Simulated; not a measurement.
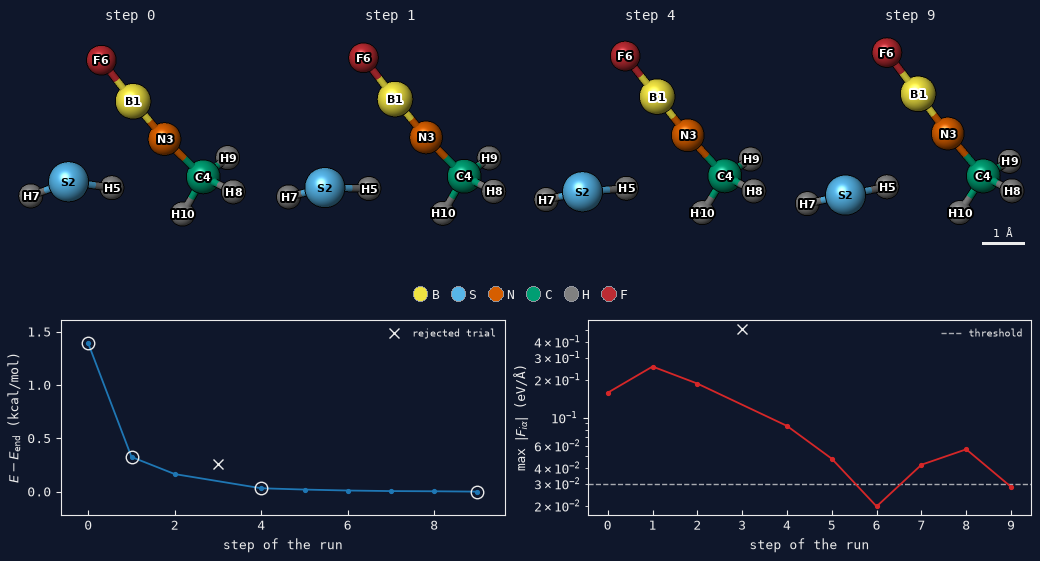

Frames of a relaxation of CH$_{5}$BFNS, marked on the history of the run. A ball-and-stick model, seen at a tilt.

The run was meant to prepare an end point of a later path (reaction) calculation, from a guessed geometry; whether the relaxed structure still is that end point isn't judged here.

Method: RKS B3LYP/def2-SVP. Settings: no spin polarisation; force threshold 0.03 eV/Å; at most 50 steps.

### Describe the path.

The atom that moves furthest after the best rigid fit is S2 (0.35 Å). Largest moves by element: S 0.35 Å, F 0.25 Å, B 0.24 Å, H 0.22 Å, N 0.18 Å, C 0.02 Å. Bond angles that change, for instance: B1–N3–C4 172.9° → 176.1°, N3–B1–F6 177.1° → 179.7°. Over 8 accepted moves (9 points after the start) the energy falls by 1.39 kcal/mol. Largest force component: 0.16 eV/Å at the start, 0.028 eV/Å at the end. The line search rejected the trial step at point 3 of the run, counted from 0. The forces were under the threshold at step 6 (counted from 0), but the run went on from there. From step 0 to 1: S2 moves most (0.19 Å), energy −1.07 kcal/mol. From step 1 to 4: S2 moves most (0.12 Å), energy −0.29 kcal/mol. From step 4 to 9: S2 moves most (0.11 Å), energy −0.03 kcal/mol.

```
step  E − E(0), kcal/mol  largest force component, eV/Å      note
   0                0.00                         0.1578          
   1               -1.07                         0.2546          
   2               -1.23                         0.1866          
   3               -1.14                         0.5089  rejected
   4               -1.36                         0.0861          
   5               -1.37                         0.0473          
   6               -1.38                         0.0198          
   7               -1.39                         0.0424          
   8               -1.39                         0.0561          
   9               -1.39                         0.0283
```

Limits of the set-up: the start holds two separate molecules, 2.3 Å apart at their closest, whose relative position is a soft coordinate and is computed without a dispersion correction.

Cost: the B3LYP/def2-SVP relaxation behind this (10 atoms in its input) needed 19 s of wall time on 2 threads of Intel Xeon Platinum 8488C (Sapphire Rapids), with a peak memory of 0.22 GiB. The command was `dft run input.yaml --threads 2 --pin off --max-ram 3072MiB --backend cpu --events-out ev --progress --plain --runs-dir out`. The host was shared with other jobs. The program was a development build.
